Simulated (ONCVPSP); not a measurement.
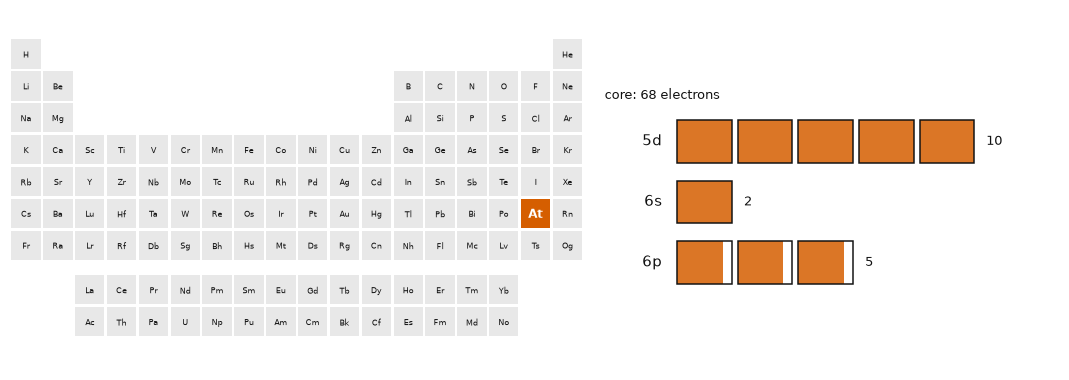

Fig. 1: Left, the place of astatine in the periodic table; right, the valence shells of the reference configuration: a box for each of the 2l + 1 orbitals, shaded by the share of the shell that is filled, with the electron count at the right.

**Pseudopotential generation for At**

System: astatine (At, Z = 85), core [Xe] 4f14, reference valence 5d10 6s2 6p5, valence charge 17.
Method: ONCV potential, LDA (Perdew-Zunger), fully relativistic, made with ONCVPSP 4.0.1.

## Outcome

- outcome: ended with an error
- hardware: 1 CPU thread, shared host

## What went wrong

The generator stopped with the message “ERROR pspot: first pseudo wave function has node, program will stop”. In words: the optimised pseudo-wave of the first projector has a node, so the radial equation cannot be inverted for a potential. It was at work on the s channel when it stopped.

## The input
```
# ATOM AND REFERENCE CONFIGURATION
# atsym  z   nc   nv     iexc    psfile
  At 85.00   12    3        3      upf
#
#   n    l    f
    1    0    2.00
    2    0    2.00
    2    1    6.00
    3    0    2.00
    3    1    6.00
    3    2   10.00
    4    0    2.00
    4    1    6.00
    4    2   10.00
    4    3   14.00
    5    0    2.00
    5    1    6.00
    5    2   10.00
    6    0    2.00
    6    1    5.00
#
# PSEUDOPOTENTIAL AND OPTIMIZATION
# lmax
    2
#
#   l,   rc,      ep,       ncon, nbas, qcut
    0    1.50    0.00    5    8    4.50
    1    1.85    0.00    3    7    5.30
    2    1.05    0.00    4    8    7.80
#
# LOCAL POTENTIAL
# lloc, lpopt,  rc(5),   dvloc0
    4    5    0.85    0.00
#
# VANDERBILT-KLEINMAN-BYLANDER PROJECTORs
# l, nproj, debl
    0    2    1.90
    1    2    2.00
    2    2    1.20
#
# MODEL CORE CHARGE
# icmod, fcfact, rcfact
    1    0.30    0.00
#
# LOG DERIVATIVE ANALYSIS
# epsh1, epsh2, depsh
   -3.00    5.00    0.02
#
# OUTPUT GRID
# rlmax, drl
    6.00    0.01
#
# TEST CONFIGURATIONS
# ncnf
    4
# nvcnf
#   n    l    f
    3
    5    2   10.00
    6    0    2.00
    6    1    4.00
#
    3
    5    2   10.00
    6    0    2.00
    6    1    3.00
#
    3
    5    2   10.00
    6    0    2.00
    6    1    2.00
#
    3
    5    2   10.00
    6    0    1.00
    6    1    5.00
#
```

Run as:
```bash
oncvpspr.x < At.dat > At.out
```

## Log (extracts)
```
ONCVPSP  (Optimized Norm-Conservinng Vanderbilt PSeudopotential)
relativistic version 4.0.1

#   n    l    f        energy (Ha)
    1    0    2.00    -3.5163513D+03
    2    0    2.00    -6.3691085D+02
    2    1    6.00    -5.1708802D+02    -6.1256429D+02
    3    0    2.00    -1.5535370D+02
    3    1    6.00    -1.2280414D+02    -1.4432406D+02
    3    2   10.00    -1.0030062D+02    -1.0482782D+02
    4    0    2.00    -3.6550727D+01
    4    1    6.00    -2.6332689D+01    -3.1716523D+01
    4    2   10.00    -1.7489169D+01    -1.8492903D+01
    4    3   14.00    -7.0221210D+00    -7.2609359D+00
    5    0    2.00    -6.8326009D+00
    5    1    6.00    -3.9948531D+00    -5.1005909D+00
    5    2   10.00    -1.3925923D+00    -1.5372656D+00
    6    0    2.00    -7.1739013D-01
    6    1    5.00    -2.2298841D-01    -3.3403612D-01

Reference configufation results
  iterations    25
  all-electron total energy (Ha)   -2.29155953D+04

Begin loop to  construct optimized pseudo wave functions
and semi-local pseudopoentials for all angular momenta

   Wellstate for l =  0  n =  7 kap= -1
     eigenvalue =   1.1826
     asymptotic potential =   1.6826
     half-point radius =  2.8534

Calculating optimized projector #   1

 for l=   0

    Fraction of norm inside rc  0.236981
    Optimizing pswf for qcut=   4.50 a_B^-1,  ecut=  10.12 Ha
    Residual kinetic energy error=  6.16D-03 Ha
 ERROR pspot:  first pseudo wave function has node,          program will stop
 ERROR pspot: try changing psp parameters for this l
```

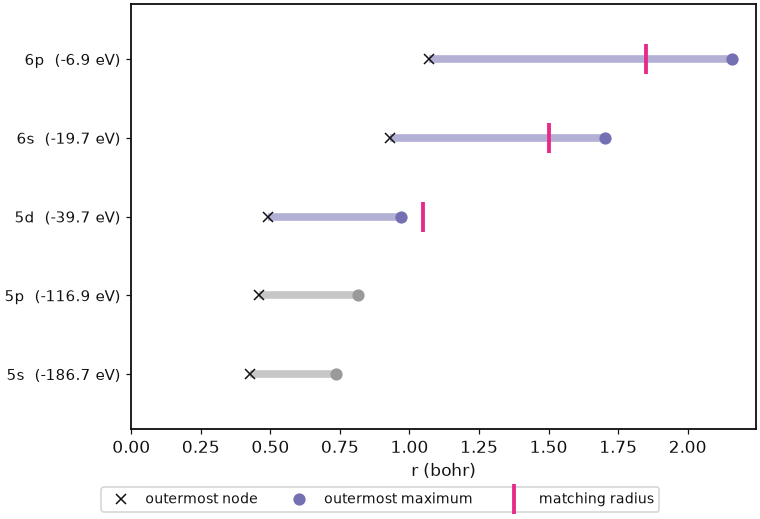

Fig. 2: Outer shells of the all-electron reference atom: each bar runs from the outermost node (or the nucleus) to the outermost maximum of u(r); the tick is the radius chosen for the pseudo-wave. Shells without a tick have no pseudo-wave of their own. Levels, nodes and maxima are from ld1.x, scalar-relativistic.

- Radii against the shells: 5d: 1.05 bohr, outside the maximum; 6s: 1.50 bohr, between node and maximum; 6p: 1.85 bohr, between node and maximum.

Cost: the ONCVPSP run behind this lasted 0.37 s of wall time on one thread (processor not recorded).
